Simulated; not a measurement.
Run report: C₂H₄ClSi, frequency calculation

C₂H₄ClSi, multiplicity 2, computed with HF/STO-3G, UHF.

The geometry was optimised with HF/STO-3G. Figures and captions count atoms from 1; the log counts them from 0 in places.

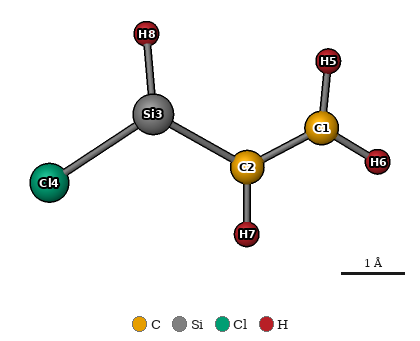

The structure (ball-and-stick view, seen on its broad side; atoms are numbered from 1 in the order of the input).

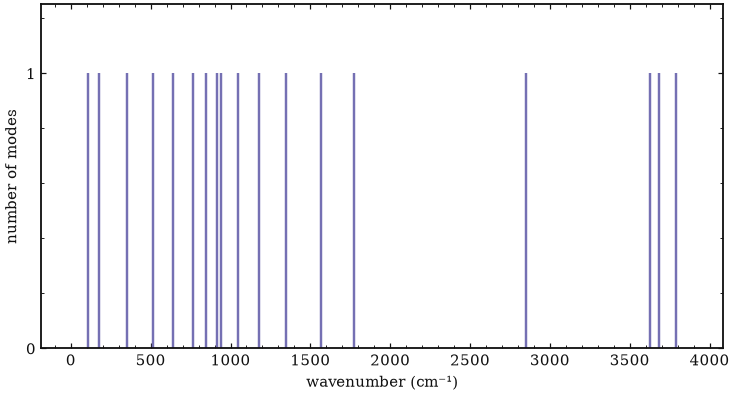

Harmonic vibrational wavenumbers from the force constants; neighbouring modes closer than 17 cm⁻¹ are counted in one stick. 18 modes from 110 to 3791 cm⁻¹, none imaginary.

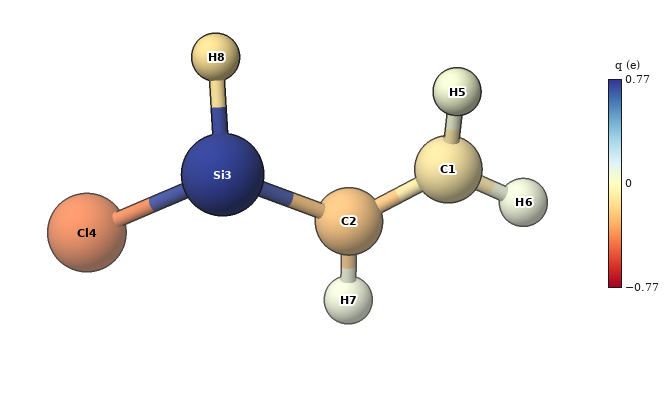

Mulliken charges, as the colour of each atom (ball-and-stick view, seen at a tilt; atoms are numbered from 1 in the order of the input; Mulliken charges depend strongly on the basis). By element: C −0.25 to −0.12, Si +0.73, Cl −0.41 and H −0.13 to +0.06 e.

The input that produced these results follows, with the program's output.

## Input
```yaml
crystal:
  periodic: [false, false, false]
  atoms:
    - {symbol: C, position_ang: [0.672848, 1.085675, -0.644010]}
    - {symbol: C, position_ang: [0.560153, -0.086618, 0.053546]}
    - {symbol: Si, position_ang: [-0.951551, -0.601259, 0.928714]}
    - {symbol: Cl, position_ang: [-0.962111, -2.690607, 1.111328]}
    - {symbol: H, position_ang: [-0.168259, 1.750249, -0.798637]}
    - {symbol: H, position_ang: [1.607425, 1.400037, -1.091370]}
    - {symbol: H, position_ang: [1.459345, -0.676414, 0.184287]}
    - {symbol: H, position_ang: [-2.125551, -0.238265, 0.200243]}
basis:
  gaussian:
    orbitals: STO-3G
phonons:
  temperatures: {t_min: 298.15, t_max: 298.15, t_step: 1}
magnetization:
  spin_polarized: true
  initial_magnetization: 1
hamiltonian:
  xc: hf
```

Command:
```bash
dft run job.yaml --threads 1 --pin off --max-ram 3480MiB --events-out events.jsonl --progress --plain --runs-dir runs
```

## Output
```
Functional definition: HF
  name "HF"
  exchange = exact_x
  correlation = 0
427 factors; integrals over basis functions are off by at most 1.2e-5 eV
mean field evaluation 1: about -22238.0861 eV, gradient 1.1e1 eV
mean field evaluation 2: about -22238.1424 eV, gradient 1.1e1 eV
mean field evaluation 4: about -22239.6695 eV, gradient 1.5e0 eV
mean field evaluation 8: about -22239.7020 eV, gradient 9.7e-1 eV
mean field evaluation 16: about -22240.0348 eV, gradient 1.5e-4 eV
mean field -22240.03481307 eV, -817.3062045433 hartree, gradient 1.5e-5 eV, S^2 1.120610; 0 other end points of the search recorded, 0 dependent functions left out
the calculation of the forces begins
reference -22240.03481307 eV, -817.3062045433 hartree; 24, 23 occupied and 8, 9 virtual orbitals, 427 factors
these checks for a lower state are left out or cut short: stability, starts, cluster_reference, orbital_swaps, neighbouring_geometries, increment
427 factors; integrals over basis functions are off by at most 1.2e-5 eV
mean field -22240.03456159 eV, -817.3061953015 hartree, gradient 2.5e-6 eV, S^2 1.121071; 0 other end points of the search recorded, 0 dependent functions left out
[... from here on the field's lines of each further geometry are left out, up to the last ...]
the calculation of the forces begins
reference -22240.03478409 eV, -817.3062034783 hartree; 24, 23 occupied and 8, 9 virtual orbitals, 427 factors
these checks for a lower state are left out or cut short: stability, starts, cluster_reference, orbital_swaps, neighbouring_geometries, increment
427 factors; integrals over basis functions are off by at most 1.2e-5 eV
mean field evaluation 352: about -22240.0348 eV, gradient 2.2e-4 eV
mean field -22240.03478654 eV, -817.3062035684 hartree, gradient 2.5e-6 eV, S^2 1.120613; 0 other end points of the search recorded, 0 dependent functions left out
the calculation of the forces begins
reference -22240.03478654 eV, -817.3062035684 hartree; 24, 23 occupied and 8, 9 virtual orbitals, 427 factors
Total energy: -22240.03481307 eV, -817.3062045433 hartree
Atom 0 at     0.672848     1.085675    -0.644010 Å, force     0.000444     0.000070    -0.000443 eV/Å
Atom 1 at     0.560153    -0.086618     0.053546 Å, force    -0.000587    -0.001125     0.000619 eV/Å
Atom 2 at    -0.951551    -0.601259     0.928714 Å, force     0.000584     0.000500     0.000539 eV/Å
Atom 3 at    -0.962111    -2.690607     1.111328 Å, force    -0.000624     0.000239    -0.000164 eV/Å
Atom 4 at    -0.168259     1.750249    -0.798637 Å, force     0.000075     0.000778     0.000119 eV/Å
Atom 5 at     1.607425     1.400037    -1.091370 Å, force    -0.000771    -0.000173     0.000053 eV/Å
Atom 6 at     1.459345    -0.676414     0.184287 Å, force     0.000484     0.000440    -0.000225 eV/Å
Atom 7 at    -2.125551    -0.238265     0.200243 Å, force     0.000395    -0.000729    -0.000498 eV/Å
Dipole moment:     0.037442     0.709641     0.047198 e Å
Vibrations: 109.60 176.89 354.38 516.59 641.52 764.28 845.08 917.59 943.36 1048.47 1180.27 1349.02 1565.28 1771.48 2851.54 3629.36 3686.05 3790.59 cm⁻¹, zero-point energy 1.620557 eV
```

## Key numbers

| quantity | value |
| --- | --- |
| outcome | converged |
| total energy | −817.306205 hartree |
| basis functions | 32 |
| largest force | 0.001 eV/Å |
| ⟨S²⟩ | 1.121 |
| zero-point energy | 0.059554 hartree |
| dipole moment | 3.42 D |
| wavenumbers, lowest and highest | 110 and 3791 cm⁻¹ |
| hardware | 1 thread of Intel Xeon (Granite Rapids), 16 GiB of memory available, shared host |
| wall time | 14 s |
| peak memory | 0.099 GiB |

## Remarks

⟨S²⟩ is 1.12 against 0.75 for a pure state: the solution is spin-contaminated.
